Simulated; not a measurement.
# Barriers and T(E) in Si/GaP/CoSi2, part 4 of 6

Aim: where the metal's Fermi level sits in the semiconductor's gap in Si/GaP/CoSi2, and what the stack passes. The semiconductor is Si diamond(111), undoped, with its far face capped by hydrogen, and the metal is CoSi2 fluorite(111), with GaP zinc blende(111) between them (whole bilayers). After relaxation the nearest pair at the metal is Si–Ga at 2.48 Å, along the normal. The common net has a side of 3.896 Å, which strains the semiconductor by +0.7 %, the layer between by +0.0 % and the metal by +2.8 %, against typed lattice constants near PBE's. The first steps treat the bulk crystals alone.

PBE DFT, plane waves, PAW files (the session's first sound run).

So far. Step 4 (Relaxing the interfaces): The largest force component on a free atom ends at 0.034 eV/Å. At one or more of this run's solves the program warned of density in the dipole ramp over its bound, where dipole, forces and levels can be off.

**5. The contact's transmission, atomic planes in the barrier 4, gap between the electrodes 8.75 Å**

This step: PBE DFT, plane waves, PAW files; ballistic transmission by layer matching between semi-infinite leads.

System of this step: Si/GaP/CoSi2. The cell holds 52 atoms: 38 Si, 2 P, 2 Ga, 9 Co and 1 H. Cell: a = 3.896 Å, b = 3.896 Å, c = 92.869 Å, α = 90.0°, β = 90.0°, γ = 120.0°. Regions: left electrode, 20 atoms (20 Si); barrier, 4 atoms (2 P and 2 Ga); right electrode, 27 atoms (18 Si and 9 Co). Vacuum lies along c.

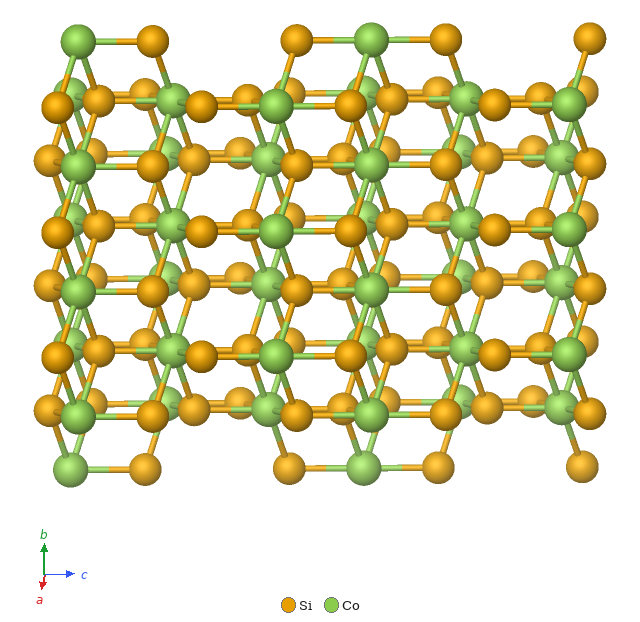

The cell of this step (silicon orange, phosphorus blue, gallium pink, cobalt green, hydrogen grey). Drawn is a stretch of 17 Å of the 65 Å that the atoms span along c, seen along the normal of the bc plane, with neighbouring cells across it.

The semiconductor is one lead and the metal the other. The lead's open channels mark its band edges against the Fermi level.

The input, input.yaml:

```yaml
crystal:
  lattice:
    - [3.896, 0.0, 0.0]
    - [-1.948, 3.3740349731, 0.0]
    - [0.0, 0.0, 92.868896531]
  atoms:
    - { symbol: Si, position: [0.66666667, 0.33333333, 0.1669019508] }
    - { symbol: Si, position: [0.0, 0.0, 0.1752942958] }
    - { symbol: Si, position: [0.0, 0.0, 0.2008112348] }
    - { symbol: Si, position: [0.33333333, 0.66666667, 0.2092035798] }
    - { symbol: Si, position: [0.33333333, 0.66666667, 0.2347205189] }
    - { symbol: Si, position: [0.66666667, 0.33333333, 0.2431128638] }
    - { symbol: Si, position: [0.66666667, 0.33333333, 0.2686298029] }
    - { symbol: Si, position: [0.0, 0.0, 0.2770221479] }
    - { symbol: Si, position: [0.0, 0.0, 0.302539087] }
    - { symbol: Si, position: [0.33333333, 0.66666667, 0.3109314319] }
    - { symbol: Si, position: [0.33333333, 0.66666667, 0.336448371] }
    - { symbol: Si, position: [0.66666667, 0.33333333, 0.3448407159] }
    - { symbol: Si, position: [0.66666667, 0.33333333, 0.370357655] }
    - { symbol: Si, position: [0.0, 0.0, 0.37875] }
    - { symbol: Si, position: [0.0, 0.0, 0.4042669391] }
    - { symbol: Si, position: [0.33333333, 0.66666667, 0.412659284] }
    - { symbol: Si, position: [0.33333333, 0.66666667, 0.4381762231] }
    - { symbol: Si, position: [0.66666667, 0.33333333, 0.4465685681] }
    - { symbol: Si, position: [0.66666667, 0.33333333, 0.472034618] }
    - { symbol: Si, position: [0.0, 0.0, 0.4800105346] }
    - { symbol: P, position: [0.0, 0.0, 0.5046138735] }
    - { symbol: Ga, position: [0.33333333, 0.66666667, 0.5133591529] }
    - { symbol: P, position: [0.33333333, 0.66666667, 0.5387430166] }
    - { symbol: Ga, position: [0.66666667, 0.33333333, 0.5475640452] }
    - { symbol: Si, position: [0.66666667, 0.33333333, 0.5742191086] }
    - { symbol: Co, position: [0.0, 0.0, 0.5805004745] }
    - { symbol: Si, position: [0.33333333, 0.66666667, 0.5873438276] }
    - { symbol: Si, position: [0.0, 0.0, 0.6045370625] }
    - { symbol: Co, position: [0.33333333, 0.66666667, 0.6123095715] }
    - { symbol: Si, position: [0.66666667, 0.33333333, 0.6200820805] }
    - { symbol: Si, position: [0.33333333, 0.66666667, 0.6372753154] }
    - { symbol: Co, position: [0.66666667, 0.33333333, 0.6450478244] }
    - { symbol: Si, position: [0.0, 0.0, 0.6528203334] }
    - { symbol: Si, position: [0.66666667, 0.33333333, 0.6700135683] }
    - { symbol: Co, position: [0.0, 0.0, 0.6777860773] }
    - { symbol: Si, position: [0.33333333, 0.66666667, 0.6855585863] }
    - { symbol: Si, position: [0.0, 0.0, 0.7027518212] }
    - { symbol: Co, position: [0.33333333, 0.66666667, 0.7105243303] }
    - { symbol: Si, position: [0.66666667, 0.33333333, 0.7182968393] }
    - { symbol: Si, position: [0.33333333, 0.66666667, 0.7354900742] }
    - { symbol: Co, position: [0.66666667, 0.33333333, 0.7432625832] }
    - { symbol: Si, position: [0.0, 0.0, 0.7510350922] }
    - { symbol: Si, position: [0.66666667, 0.33333333, 0.7682283271] }
    - { symbol: Co, position: [0.0, 0.0, 0.7760008361] }
    - { symbol: Si, position: [0.33333333, 0.66666667, 0.7837733451] }
    - { symbol: Si, position: [0.0, 0.0, 0.80096658] }
    - { symbol: Co, position: [0.33333333, 0.66666667, 0.808739089] }
    - { symbol: Si, position: [0.66666667, 0.33333333, 0.816511598] }
    - { symbol: Si, position: [0.33333333, 0.66666667, 0.8337048329] }
    - { symbol: Co, position: [0.66666667, 0.33333333, 0.8414773419] }
    - { symbol: Si, position: [0.0, 0.0, 0.8492498509] }
    - { symbol: H, position: [0.66666667, 0.33333333, 0.1507501491] }
kpoints:
  mp_grid: { grid: [8, 8, 1] }
scf:
  occupations: { method: fermi_dirac, width: 0.1 }
  max_iter: 150
hamiltonian:
  xc: pbe
efield:
  axis: 3
  dipole_correction: true
output:
  transmission:
    kmesh: [12, 12]
    e_range: [-2.5, 2.5]
    de: 0.05
    leads: [[8, 10], [37, 40]]
  dos: { projected: true, e_range: [-6, 5], de: 0.05 }
  write_potential: true
  write_density: true
  volumetric_format: npy
  elf: true
```

Launch:

```console
$ dft run input.yaml --threads 8 --pin off --max-ram 24576MiB --backend cpu --events-out ev --progress --plain --runs-dir out
```

Numbers of over 12 decimals in the logs are rounded to 6 here.

The log of the run:

```text
[...]
Crystal: 52 atoms, lattice volume = 1220.784 Å³
Basis set: ecut = 420 eV, 24179 PW (Γ)
Bands: 223, of which v1, the nominal top of the filled ones, is band 171 counted from 1 (170 counted from 0)
Symmetry: 6 space group operations
[...]
k-points: 10 of 64 (time reversal used)
[...]
SCF iter   1: F=—  HF=-79401.416714 eV  |F-HF|=—  |Δ(HF+E_count)|=         —  Δρ=6.31e-3  dr2=1.47e1  ethr=1.77e-3  p=-0.074 e·Å  D=-1.10e-2 V/Å  ΔV_dip=1.02 eV  dr2_dipole=2.37e0  V_vac-E_F(+/−)=4.61/3.59 eV  ⟨swp⟩=9.3  Hψ=12058  notcnv=0  defer=86
[...]
SCF iter  14: F=-79401.325408 eV  HF=-79401.325408 eV  |F-HF|=6.18e-8  |Δ(HF+E_count)|=   4.17e-7  Δρ=7.70e-7  dr2=2.71e-8  ethr=2.92e-11  p=-0.050 e·Å  D=-7.43e-3 V/Å  ΔV_dip=0.69 eV  dr2_dipole=2.24e-10  V_vac-E_F(+/−)=4.96/4.27 eV  ⟨swp⟩=2.4  Hψ=4077  notcnv=0
SCF 1 converged in 14 iterations: F = -79401.325408 eV  dr2 = 2.71e-8
[...]
transmission: 142 of 1349 steps passed
transmission: 273 of 1349 steps passed
[...]
transmission: 1349 of 1349 steps passed
WARN: The output density's exchange-correlation potential varies sharply where the density is thin. Do not read a vacuum level from v_tot or v_xc, or from such a field of the output density. On a cell that repeats whose density bears no net charge and no dipole along the vacuum's axis use v_es (v_loc + v_h of the components); under efield.dipole_correction with no amplitude use v_es + v_field, which holds any externa [...]
SCF converged after 14 iterations
Free energy (F): -79401.325408 eV
[...]
Internal energy: -79400.930508 eV  (E = F + TS)
E sigma→0 (E₀):  -79401.127958 eV
Entropy (-TS):   -0.394901 eV (-7.594 meV/atom)
Fermi energy:    4.945908 eV
Dipole field:    D = -0.007420 V/Å  (p = -0.050060 e·Å, saw-weighted, corrected)
Work function:   Φ+ = 4.9567 eV   Φ− = 4.2675 eV
[...]
--- Band table (eV; the first three rows and the last of 10) ---
  k-point 0: bands = [... 167 lower, 5.8350, 5.8721, 5.9574, 6.0738, 6.0962, 6.0962, 6.1823, 6.2315, ... 48 higher]
  k-point 1: bands = [... 167 lower, 5.7156, 5.8736, 6.0051, 6.0474, 6.1398, 6.3226, 6.3613, 6.4076, ... 48 higher]
  k-point 2: bands = [... 167 lower, 4.8176, 4.9211, 5.1198, 5.4292, 5.4819, 5.5179, 5.7112, 5.7242, ... 48 higher]
  k-point 9: bands = [... 167 lower, 4.1732, 4.2878, 4.4080, 4.5025, 4.5183, 4.5468, 4.5504, 5.0438, ... 48 higher]
--- Transmission ---
  basis      : 121 plane waves across, 71 finite elements along
  points     : 19, standing for a mesh of 12 x 12
  energies   : 101 from -2.500000 to 2.500000 eV about the Fermi level, 0.050000 eV apart; the leads are filled to 0.000000 eV, and channels, transmission and decay are at 0.000000 eV
  crystal 0  : Si2, at the sites [8, 10], period 3.1491 Å, over 29.92 Å; its Hamiltonian steps by up to 29.1 meV: too much for a lead, lay more layers or, if its atoms are ordered, name the step of that order
    offset         : up to 0.0000 Å between an atom of the period and one for which it stands
    channels       : 0.000000e0 a spin
    conductance    : none, the energies end too early or step too widely for 300 K: set another output.transmission.e_range or a lower de, or, where they end at an eighth of basis.ecutwfc, a higher one
    slowest decay  : 0.0913 /Å at (0.0000, 0.0000)
  crystal 1  : Si2Co1, at the sites [37, 40], period 3.0404 Å, over 25.34 Å; its Hamiltonian steps by up to 8.3 meV
[...]
channels       : 1.354167e0 a spin
[...]
slowest decay  : 0.1415 /Å at (0.5000, 0.0000)
  junction   : crystal 0 to crystal 1, 29.67 to 64.47 Å
    transmission   : 0.000000e0 a spin
[...]
```

Wall time 3.4 min (8 threads of Arm Neoverse V2, shared host); peak memory 9.9 GiB.

The column dr2 measures how far the density is from self-consistency, as an energy; F and HF (Harris–Foulkes) agree once it is small.

This step gave:

* free energy: -79401.3254 eV
* Fermi energy: 4.946 eV
* level to which the leads are filled: 0 eV from the Fermi level
* transmission at the Fermi level (a spin, zone mean): 0
* channels of the lower lead: 0
* channels of the upper lead: 1.354
* potential step in the lower lead: 29.1 meV
* potential step in the upper lead: 8.3 meV
* work function, upper face: 4.957 eV
* work function, lower face: 4.268 eV
* dipole moment: -0.05006 e·Å
* dipole field: -0.007420 V/Å

One spin. The transmission, zone mean by energy, zero at the Fermi level:

```csv
energy (eV),"transmission, zone mean"
-2.500,0.574
-2.400,0.634
-2.000,0.177
-1.500,0.125
-1.000,0.00907
-0.500,6.9e-4
0.000,0
0.500,0.00152
1.000,0.0123
1.500,0.104
1.650,0.286
2.000,0.417
2.400,0.650
2.500,0.633
```

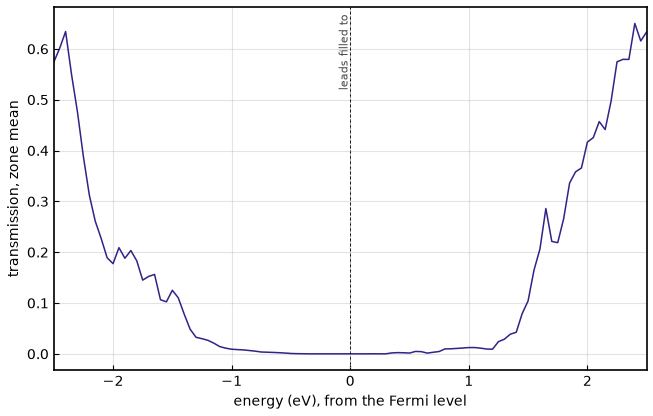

Transmission, zone mean, plotted against energy.

One spin. Open channels, zone mean against energy, zero at the Fermi level:

```csv
energy (eV),lower lead,upper lead
-2.5000,1.76,1.27
-2.2500,1.59,1.23
-2.0000,1.55,1.42
-1.7500,1.34,1.94
-1.5000,0.938,1.94
-1.2500,0.646,1.49
-1.0000,0.354,1.63
-0.7500,0.146,1.88
-0.5000,0.0625,1.79
-0.2500,0,1.62
0.0000,0,1.35
0.2500,0.0417,1.15
0.5000,0.208,0.986
0.7500,0.5,0.722
1.0000,0.757,0.597
1.2500,1.19,0.569
1.5000,1.65,0.882
1.7500,1.90,0.965
2.0000,2.15,1.34
2.2500,1.95,1.58
2.5000,1.87,1.83
```

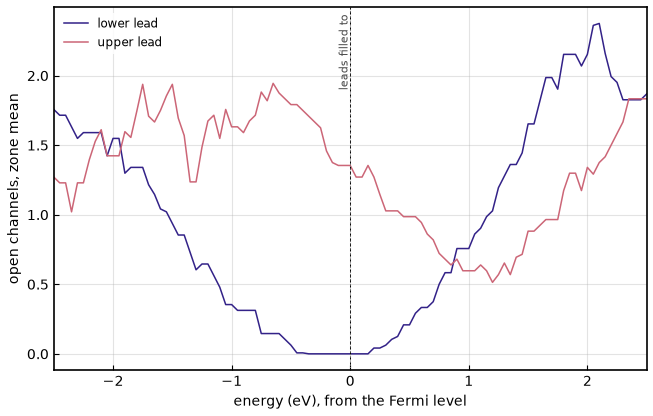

Open channels, zone mean, plotted against energy.

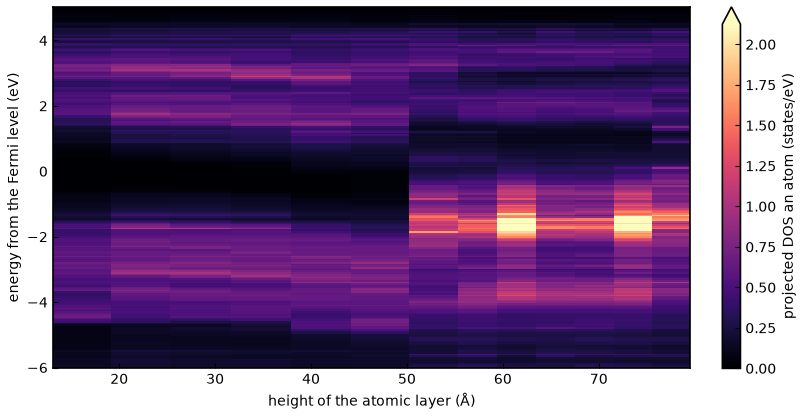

Projected DOS an atom over height of the atomic layer and energy from the Fermi level. Layers: H Si Si Si Si Si Si Si Si Si Si Si Si Si Si Si Si Si Si Si Si P Ga P Ga Si Co Si Si Co Si Si Co Si Si Co Si Si Co Si Si Co Si Si Co Si Si Co Si Si Co Si; projections on atoms miss part of the total, and the computed bands can run out at the top of the range; a column is the mean of 4 neighbouring layers, the last of those left over.

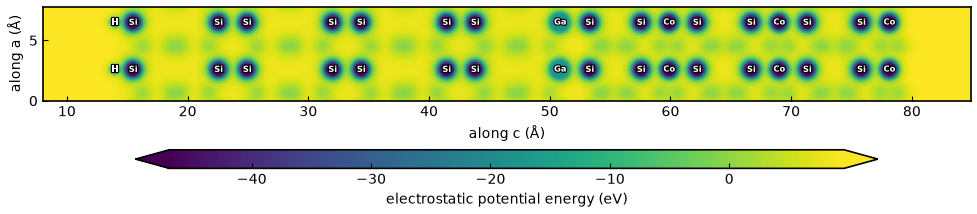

Electrostatic potential energy in the ca plane at fractional y = 0.333, with atoms of Si and Ga and Co and H within 0.2 Å of it. With pseudopotentials it is smooth inside the atoms' cores, unlike the true potential. The far vacuum is left out of the map.

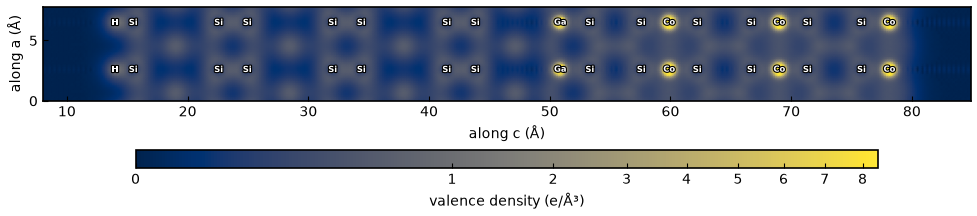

Valence density in the ca plane at fractional y = 0.333, with atoms of Si and Ga and Co and H within 0.2 Å of it. It is the smooth field of the valence electrons, not physical close to the nuclei. The colour scale is stretched toward low values. The far vacuum is left out of the map.

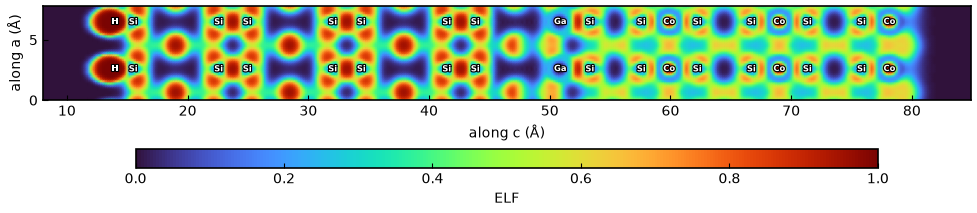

ELF in the ca plane at fractional y = 0.333, with atoms of Si and Ga and Co and H within 0.2 Å of it. It is the smooth field of the valence electrons, not physical close to the nuclei. The far vacuum is left out of the map.

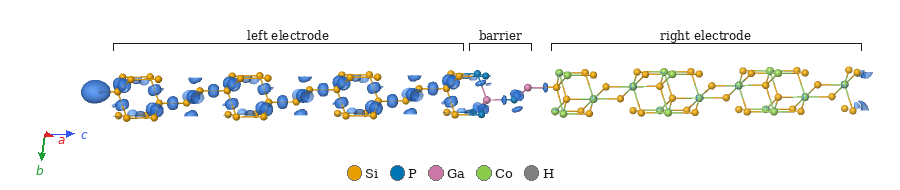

Surface of ELF = 0.85. Bonds to atoms that aren't drawn are left out. H lies hidden behind other atoms in this view.

The semiconductor's channels close between -0.40 and +0.20 eV. In the worse lead the potential repeats within 29 meV, which the program flags as too much for a lead, so the lead is short or a field runs through it.

[end of part 4 of 6]

[Logs are printed without paths, hosts, clocks, repeated set-up lines and the standing remarks that a program may print on its own settings, such as how far it seeks lower states.]

[Hosts, paths, dates, database ids (printed as entryN), source tags and the programs' standing remarks are cut or masked in the printed files.]
